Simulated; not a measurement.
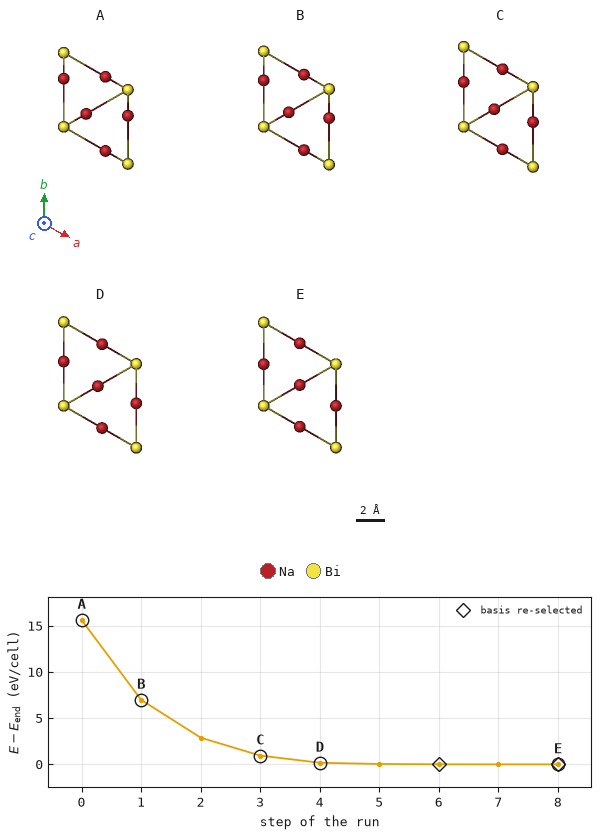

Frames of a relaxation of a crystal of Na4Bi (a generated structure, set up in I-43m) (coarse preliminary run), marked on the history of the run. Style: ball-and-stick. Shown: the cell of the calculation, along the c axis.

These are results of an electronic-structure code, DFT PBE, scalar-relativistic, plane waves, PAW, not measurements. (plane-wave cutoff 420 eV; k-point mesh 4 × 4 × 4; occupations gaussian; smearing width 0.1 eV; no spin polarisation; cell and atoms relaxed; force threshold 0.04 eV/Å; at most 70 steps)

Describe the path.

The energy falls by 15.654 eV per cell of the calculation in 6 accepted moves (8 points after the start). The largest force component goes from 7.5 to 0.00014 eV/Å. The pressure goes from 39.10 to 0.09 GPa. At 2 points the geometry stayed and the basis and grid were re-selected for the new cell (energy shift of 33.2 meV per cell of the calculation at most each time). The largest moves relative to the cell, 0.96 Å, are those of Na atoms. Bi stays in place. The volume changes by +42.4 %, with a = b = c 5.693 → 6.404 Å (+12.5 %). Among the contacts that change: Na–Na 3.250 → 5.229 Å, Bi–Na 1.990 → 3.202 Å, Bi–Na 3.703 → 3.202 Å. The space group (tolerance 0.01 Å) goes from I-43m (No. 217) to Im-3m (No. 229). Energy changes below include the shifts from bases selected anew. From step 0 to 1: Na atoms move most (0.20 Å), volume +5.8 %, energy −8.658 eV per cell of the calculation. From step 1 to 3: Na atoms move most (0.35 Å), volume +19.3 %, energy −6.045 eV per cell of the calculation. From step 3 to 4: Na atoms move most (0.20 Å), volume +14.5 %, energy −0.776 eV per cell of the calculation. From step 4 to 8: Na atoms move most (0.19 Å), volume −1.5 %, energy −0.174 eV per cell of the calculation.

Cost: the PBE cell relaxation behind this (5 atoms in its input) took 16 s of wall time on one thread of Intel Xeon 6975P-C (Granite Rapids), with a peak memory of 0.46 GiB. The command was `dft run input.yaml --threads 1 --pin off --max-ram 2048MiB --backend cpu --events-out ev --progress --plain --runs-dir out`. The host was shared with other jobs. The program was a development build.
